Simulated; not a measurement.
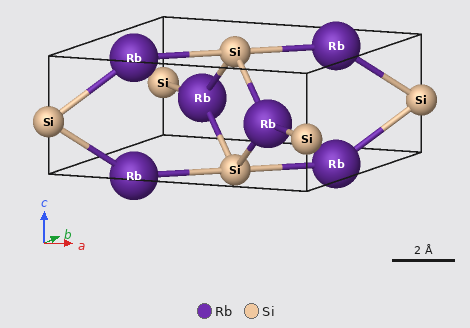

*The structure (ball-and-stick view of the cell of the calculation, seen slightly off an axis).*

Near neighbours in the crystal (not all of them lie inside the picture): Rb has 3 Si at 3.52 to 3.55 Å; Si has 6 Rb at 3.52 to 3.55 Å.

Run report: Rb₂Si, single-point calculation

The run: single-point calculation of Rb₂Si (P4₂/mnm, 6 atoms in the cell). Method and program: DFT, PBE, plane waves, PAW, spin-polarised.

The structure was built on a prototype by a generator; it need not be a known phase. Some settings of this run were made unusual or wrong on purpose.

Input file:
```yaml
crystal:
  lattice:
    - [9.1720479672, 0.0, 0.0]
    - [0.0, 9.1720479672, 0.0]
    - [0.0, 0.0, 3.8778887016]
  atoms:
    - { symbol: Rb, position: [0.2288735434, 0.2288735434, 0.9434410817] }
    - { symbol: Rb, position: [0.7711264566, 0.7711264566, 0.9434410817] }
    - { symbol: Rb, position: [0.7288735434, 0.2711264566, 0.4434410817] }
    - { symbol: Rb, position: [0.2711264566, 0.7288735434, 0.4434410817] }
    - { symbol: Si, position: [0.0, 0.0, 0.4434409178] }
    - { symbol: Si, position: [0.5, 0.5, 0.9434409178] }
basis:
  ecutwfc: 420
kpoints:
  mp_grid: { grid: [4, 4, 10] }
hamiltonian:
  xc: pbe
scf:
  occupations: { method: gaussian, width: 0.1 }
  max_iter: 60
output:
  forces: true
  eigenvalues: true
  stress: true
magnetization:
  spin_polarized: true
  initial_magnetization: 15
```

Launched with:
```bash
dft run input.yaml --threads 1 --pin off --max-ram 2560MiB --backend cpu --events-out ev --progress --plain --runs-dir out
```

Output:
```
Engine: dft, x86_64-unknown-linux-gnu
Pseudopotentials: kind: paw
Pseudopotential: Rb, paw, valence charge 9, recommended cutoff 420 eV (normal), Rb.paw
Pseudopotential: Si, paw, valence charge 4, recommended cutoff 420 eV (normal), Si.paw
Functional definition: PBE
  parameter kappa = 0.804
  parameter beta = 0.06672455060314922
  exchange = pbe_x(kappa = kappa, mu = beta*pi^2/3)
  correlation = pbe_c(beta = beta)
Crystal: 6 atoms, lattice volume = 326.233 Å³
Basis set: ecut = 420 eV, 6401 PW (Γ), exchange–correlation on 128×128×54 points (8 copies of the dense FFT grid, shifted against one another)
Bands: 36, of which v1, the nominal top of the filled ones, is band 22 counted from 1 (21 counted from 0)
Symmetry: 16 space group operations
Space group: P42/mnm (ITA 136), of the structure as read, at distance tolerance 6.9e-5 Å
Magnetic group: BNS 136.495 (UNI 1155), of the structure as read, at distance tolerance 6.9e-5 Å
k-points: 36 of 160
Non-local potential: Rb, projectors of the file, l = 0: 3, l = 1: 2, l = 2: 2
Non-local potential: Si, projectors of the file, l = 0: 2, l = 1: 2, l = 2: 2
PAW form: soft (Blöchl's): semilocal exchange-correlation on the pseudo side does not see the compensation charge
PAW one-centre angular grid: Rb, 110 points (default); XC on 64 Gauss nodes
PAW one-centre angular grid: Si, 110 points (default); XC on 64 Gauss nodes
Initial density: superposition of atomic densities (chi_scale 0.1, normalization cell, long waves kept (reshape's long-wave potential 0.01 eV rms))
Starting moments: Σ|m| = 15 μB on 6 of 6 sites
Initial wavefunctions: pseudopotential atomic-orbital guess
Functional: x = pbe(κ = 0.804, μ = 0.2195149727645171), c = pbe(β = 0.06672455060314922)
SCF iter   1: F=—  HF=-14294.628793 eV  |F-HF|=—  |Δ(HF+E_count)|=         —  Δρ=4.01e-2 (↑4.01e-2 ↓3.34e-2)  dr2=3.94e0  dr2_m=3.82e0  M=15.000 μB ∫|m|=15.000 μB  β_m=1.00  ethr=3.10e-3  ⟨swp⟩=11.7  Hψ=14514  notcnv=0
preconditioner: auto → Kerker (q_TF=auto, 1.954 Å⁻¹)  [metal: Δε(μ)=0.043 eV  Ē_g=3.508 eV  σ=0.100 eV  W_gap=0.24  n_scr=42 (ndim 8)  ℏωp=7.0 eV  f_vac=0.000  D(μ)=23.79/eV (n_scr^D=268)]
spin=Collinear: Kerker preconditioning applied to the charge; magnetization (m = ρ↑ − ρ↓) channel mixes plain (no charge-response kernel on spin).
SCF iter   2: F=—  HF=-14335.529514 eV  |F-HF|=—  |Δ(HF+E_count)|=         —  Δρ=2.53e-2 (↑1.74e-2 ↓2.53e-2)  dr2=2.92e0  dr2_m=1.29e0  M=4.062 μB ∫|m|=4.290 μB  β_m=0.30  ethr=3.10e-3  ⟨swp⟩=3.2  Hψ=5752  notcnv=0  defer=188
Mixer restart at iter 2: flushing history
SCF iter   3: F=—  HF=-14336.131541 eV  |F-HF|=—  |Δ(HF+E_count)|=   6.02e-1  Δρ=1.88e-2 (↑1.24e-2 ↓1.88e-2)  dr2=2.43e0  dr2_m=6.70e-1  M=3.939 μB ∫|m|=3.978 μB  β_m=0.30  ethr=3.10e-3  ⟨swp⟩=2.0  Hψ=3225  notcnv=0  defer=188
SCF iter   4: F=—  HF=-14336.904858 eV  |F-HF|=—  |Δ(HF+E_count)|=   7.73e-1  Δρ=1.72e-2 (↑1.72e-2 ↓8.60e-3)  dr2=1.21e0  dr2_m=4.51e-1  M=3.698 μB ∫|m|=3.723 μB  β_m=0.30  ethr=3.10e-3  ⟨swp⟩=4.6  Hψ=6239  notcnv=0  defer=198
SCF iter   5: F=—  HF=-14337.128259 eV  |F-HF|=—  |Δ(HF+E_count)|=   2.23e-1  Δρ=9.87e-3 (↑8.84e-3 ↓9.87e-3)  dr2=4.84e-1  dr2_m=2.44e-1  M=3.136 μB ∫|m|=3.308 μB  β_m=0.30  ethr=2.76e-3  ⟨swp⟩=3.0  Hψ=4842  notcnv=0  defer=301
SCF iter   6: F=—  HF=-14337.518676 eV  |F-HF|=—  |Δ(HF+E_count)|=   3.90e-1  Δρ=8.53e-3 (↑4.98e-3 ↓8.53e-3)  dr2=7.31e-1  dr2_m=1.22e-1  M=2.980 μB ∫|m|=3.172 μB  β_m=0.30  ethr=1.10e-3  ⟨swp⟩=2.1  Hψ=3205  notcnv=0  defer=305
SCF iter   7: F=—  HF=-14337.530505 eV  |F-HF|=—  |Δ(HF+E_count)|=   1.18e-2  Δρ=5.48e-3 (↑4.56e-3 ↓5.48e-3)  dr2=1.68e-1  dr2_m=7.14e-2  M=2.879 μB ∫|m|=3.095 μB  β_m=0.30  ethr=1.10e-3  ⟨swp⟩=2.5  Hψ=3273  notcnv=0  defer=305
SCF iter   8: F=—  HF=-14337.609010 eV  |F-HF|=—  |Δ(HF+E_count)|=   7.85e-2  Δρ=4.49e-3 (↑4.22e-3 ↓4.49e-3)  dr2=8.33e-2  dr2_m=5.35e-2  M=2.612 μB ∫|m|=2.857 μB  β_m=0.30  ethr=3.82e-4  ⟨swp⟩=1.1  Hψ=2490  notcnv=0  defer=305
SCF iter   9: F=—  HF=-14337.670309 eV  |F-HF|=—  |Δ(HF+E_count)|=   6.13e-2  Δρ=3.95e-3 (↑3.95e-3 ↓3.53e-3)  dr2=2.29e-2  dr2_m=4.02e-2  M=2.402 μB ∫|m|=2.669 μB  β_m=0.30  ethr=1.89e-4  ⟨swp⟩=1.5  Hψ=2450  notcnv=0  defer=301
SCF iter  10: F=—  HF=-14337.720303 eV  |F-HF|=—  |Δ(HF+E_count)|=   5.00e-2  Δρ=3.06e-3 (↑3.06e-3 ↓2.97e-3)  dr2=6.42e-3  dr2_m=2.69e-2  M=2.267 μB ∫|m|=2.556 μB  β_m=0.30  ethr=5.20e-5  ⟨swp⟩=1.8  Hψ=2702  notcnv=0  defer=301
SCF iter  11: F=—  HF=-14337.755049 eV  |F-HF|=—  |Δ(HF+E_count)|=   3.47e-2  Δρ=2.47e-3 (↑2.32e-3 ↓2.47e-3)  dr2=1.14e-3  dr2_m=1.70e-2  M=2.180 μB ∫|m|=2.482 μB  β_m=0.30  ethr=1.46e-5  ⟨swp⟩=2.5  Hψ=3218  notcnv=0  defer=301
SCF iter  12: F=—  HF=-14337.777388 eV  |F-HF|=—  |Δ(HF+E_count)|=   2.23e-2  Δρ=1.90e-3 (↑1.83e-3 ↓1.90e-3)  dr2=8.82e-4  dr2_m=1.03e-2  M=2.128 μB ∫|m|=2.444 μB  β_m=0.30  ethr=2.60e-6  ⟨swp⟩=2.0  Hψ=2812  notcnv=0  defer=301
Mixer restart at iter 12: flushing history
spin-set hold released at iteration 12 (site moments contracting): the magnetisation degrees of freedom join the quasi-Newton model from the next iteration; the mixer history was flushed
SCF iter  13: F=—  HF=-14337.790904 eV  |F-HF|=—  |Δ(HF+E_count)|=   1.35e-2  Δρ=1.49e-3 (↑1.38e-3 ↓1.49e-3)  dr2=1.25e-3  dr2_m=6.09e-3  M=2.100 μB ∫|m|=2.422 μB  β_m=0.65  ethr=2.00e-6  ⟨swp⟩=2.0  Hψ=2892  notcnv=0  defer=301
SCF iter  14: F=—  HF=-14337.809605 eV  |F-HF|=—  |Δ(HF+E_count)|=   1.87e-2  Δρ=1.47e-4 (↑1.21e-4 ↓1.47e-4)  dr2=7.67e-4  dr2_m=2.56e-5  M=2.057 μB ∫|m|=2.378 μB  β_m=0.82  ethr=2.00e-6  ⟨swp⟩=3.2  Hψ=4146  notcnv=0  defer=301
SCF iter  15: F=—  HF=-14337.809688 eV  |F-HF|=—  |Δ(HF+E_count)|=   8.27e-5  Δρ=9.33e-5 (↑6.64e-5 ↓9.33e-5)  dr2=2.90e-4  dr2_m=1.14e-5  M=2.060 μB ∫|m|=2.383 μB  β_m=0.91  ethr=1.74e-6  ⟨swp⟩=2.0  Hψ=2707  notcnv=0  defer=297
SCF iter  16: F=—  HF=-14337.809723 eV  |F-HF|=—  |Δ(HF+E_count)|=   3.56e-5  Δρ=2.89e-5 (↑2.62e-5 ↓2.89e-5)  dr2=3.55e-5  dr2_m=1.12e-6  M=2.060 μB ∫|m|=2.385 μB  β_m=0.96  ethr=6.60e-7  ⟨swp⟩=2.0  Hψ=2631  notcnv=0  defer=297
SCF iter  17: F=—  HF=-14337.809712 eV  |F-HF|=—  |Δ(HF+E_count)|=   1.08e-5  Δρ=7.92e-6 (↑6.14e-6 ↓7.92e-6)  dr2=2.57e-6  dr2_m=2.20e-8  M=2.059 μB ∫|m|=2.387 μB  β_m=0.98  ethr=8.08e-8  ⟨swp⟩=2.1  Hψ=2812  notcnv=0  defer=297
SCF iter  18: F=—  HF=-14337.809713 eV  |F-HF|=—  |Δ(HF+E_count)|=   1.07e-6  Δρ=2.79e-6 (↑2.79e-6 ↓2.69e-6)  dr2=1.99e-7  dr2_m=6.66e-9  M=2.059 μB ∫|m|=2.387 μB  β_m=0.99  ethr=5.83e-9  ⟨swp⟩=2.4  Hψ=3140  notcnv=0  defer=297
SCF iter  19: F=—  HF=-14337.809714 eV  |F-HF|=—  |Δ(HF+E_count)|=   1.46e-7  Δρ=7.44e-7 (↑6.27e-7 ↓7.44e-7)  dr2=7.58e-9  dr2_m=6.46e-10  M=2.059 μB ∫|m|=2.387 μB  β_m=0.99  ethr=2.27e-10  ⟨swp⟩=13.7  Hψ=14040  notcnv=0
SCF iter  20: F=-14337.809714 eV  HF=-14337.809714 eV  |F-HF|=3.40e-10  |Δ(HF+E_count)|=   1.32e-8  Δρ=1.87e-7 (↑1.65e-7 ↓1.87e-7)  dr2=8.24e-10  dr2_m=2.28e-11  M=2.059 μB ∫|m|=2.387 μB  ethr=1.72e-11  ⟨swp⟩=3.3  Hψ=5860  notcnv=0
SCF 1 converged in 20 iterations: F = -14337.809714 eV  dr2 = 8.24e-10
  greatest PAW one-centre occupation: 0.974 electrons in one spin orbital (limit 2), on the Rb atom at site 3 (counted from 0), in its partial waves of l = 0
```

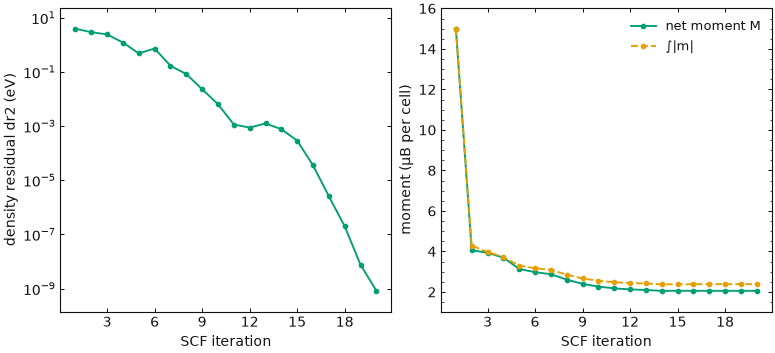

*Convergence of the self-consistent field: density residual dr2 and magnetic moment against the SCF iteration.*

The residual falls almost steadily, with no more than small rises. The net moment goes from 15.0 to 2.1 μB per cell.

```
SCF converged after 20 iterations
Magnetization: 2.0592 μB (23.0296 up, 20.9704 down)
Absolute magnetization: 2.3872 μB (∫|ρ↑−ρ↓|, with the PAW one-centre terms)
Spin contamination: 0.0990 ħ² per cell (⟨S²⟩ above its minimum at these occupations)
Per-site moments (μB) at R_I (Å): [(0.032030294169620284, 1.4506985142151332), (0.03203029416962031, 1.450698514215133), (0.032030294169620326, 1.4506985142151332), (0.03203029416962032, 1.4506985142151332), (0.6638433753577498, 1.4506985142151332), (0.66384337535775, 1.450698514215133)]
Free energy (F): -14337.809714 eV
Harris-Foulkes:  -14337.809714 eV  (|F-HF|=3.40e-10)
Internal energy: -14337.795688 eV  (E = F + TS)
E sigma→0 (E₀):  -14337.802701 eV
Entropy (-TS):   -0.014025 eV (-2.338 meV/atom)
Fermi energy:    2.867589 eV
--- Per-component energies (eV) ---
  E_band       = -420.133826
  E_kinetic    = 840.819773
  E_local      = -2764.378804  (includes V_loc(G=0)·N_el)
  E_nonlocal   = 745.578685
  E_hartree    = 771.269249
  E_xc         = -627.154751
  E_vxc        = -633.523650  (∫ρ·V_xc dr)
  E_paw        = -11495.910744  (= ΣΔE_a)
  E_vpaw       = -151.168069  (= ΣTr[D̂ρ^β])
  E_aug_tail   = 0.000012  (compensation charges beyond the density's cutoff)
  E_ewald      = -1808.019108
  E_smearing   = -0.014025  (= −TS)
  E_closure    = 0.000000  (closes the sum)
  Σ components = -14337.809714   (vs F -14337.809714, Δ=0.00e0)
--- Forces (eV/Å), atoms counted from 1 ---
  atom   1  Rb    -0.01767573    -0.01767573     0.00000000
  atom   2  Rb     0.01767573     0.01767573     0.00000000
  atom   3  Rb    -0.01767573     0.01767573     0.00000000
  atom   4  Rb     0.01767573    -0.01767573     0.00000000
  atom   5  Si    -0.00000000     0.00000000     0.00000000
  atom   6  Si    -0.00000000     0.00000000     0.00000000
  max |Σ_I F_I| component: 1.04e-17 eV/Å
--- Stress (GPa, compression-positive) ---
       -0.121832       0.000000       0.000000
        0.000000      -0.121832       0.000000
        0.000000       0.000000       0.365246
  P = ⅓ Tr σ = 0.0405 GPa (0.405 kbar)
--- Band table (eV; the first three rows and the last of 72) ---
  k-point 0 ↑: bands = ["-25.1930", "-25.1895", "-25.1895", "-25.1864", "-9.4348", "-9.3917", "-9.3917", "-9.3461", "-9.3269", "-9.2051", "-9.2051", "-9.1544", "-9.1146", "-9.1047", "-9.1047", "-9.0962", "-4.1013", "-3.6911", "1.2606", "1.2606", "2.2743", "2.2743", "2.5174", "3.7418", "4.7687", "4.8273", "5.0855", "5.3079", "5.3746", "5.3746", "6.2294", "6.5831", "6.5831", "7.2217", "7.4708", "7.4708"]
  k-point 1 ↑: bands = ["-25.1892", "-25.1859", "-25.1859", "-25.1829", "-9.4257", "-9.3840", "-9.3840", "-9.3329", "-9.3230", "-9.1991", "-9.1991", "-9.1682", "-9.1589", "-9.1589", "-9.1549", "-9.1476", "-4.0373", "-3.6492", "1.3582", "1.3582", "2.3024", "2.3024", "2.6255", "3.7876", "4.3073", "4.4248", "5.1240", "5.3916", "5.4561", "5.4561", "6.4351", "6.6650", "6.6650", "7.2913", "7.4417", "7.4417"]
  k-point 2 ↑: bands = ["-25.1791", "-25.1763", "-25.1763", "-25.1737", "-9.4010", "-9.3637", "-9.3637", "-9.3221", "-9.3134", "-9.2991", "-9.2991", "-9.2963", "-9.2795", "-9.1810", "-9.1810", "-9.1386", "-3.8601", "-3.5337", "1.6233", "1.6233", "2.3754", "2.3754", "2.8119", "3.4466", "3.5046", "3.9231", "5.6181", "5.6181", "5.6286", "5.7246", "6.7231", "6.7231", "7.0230", "7.3273", "7.3296", "7.3684"]
  k-point 35 ↓: bands = ["-25.1325", "-25.1325", "-25.1324", "-25.1324", "-9.6304", "-9.6304", "-9.6262", "-9.6262", "-9.3086", "-9.3086", "-9.3084", "-9.3084", "-9.1134", "-9.1134", "-9.1039", "-9.1039", "-2.4943", "-2.4943", "1.8076", "1.8076", "3.1995", "3.1995", "3.2629", "3.2629", "4.9272", "4.9272", "5.1091", "5.1091", "5.5043", "5.5043", "6.6360", "6.6360", "7.0560", "7.0560", "7.3157", "7.3157"]
```

What the run reported:

```tsv
quantity	value
outcome	converged
space group (tolerance 0.01 Å)	P4₂/mnm (136)
electrons treated	44
free energy	−14337.8097 eV
Fermi energy	2.868 eV
gap on the k-point mesh	none (metallic)
net moment of the cell	2.06 μB
integrated absolute moment	2.39 μB
pressure	0.04 GPa
largest force (length of the vector)	0.025 eV/Å
hardware	1 thread of Intel Xeon (Sapphire Rapids), 176 GiB of memory available, shared host
wall time	68 s
peak memory	0.91 GiB
```

Notes:

This input holds a deliberate fault: an impossible spin (`magnetization`). The run converged; whether the setting changed the result can't be told without a sound run beside it.
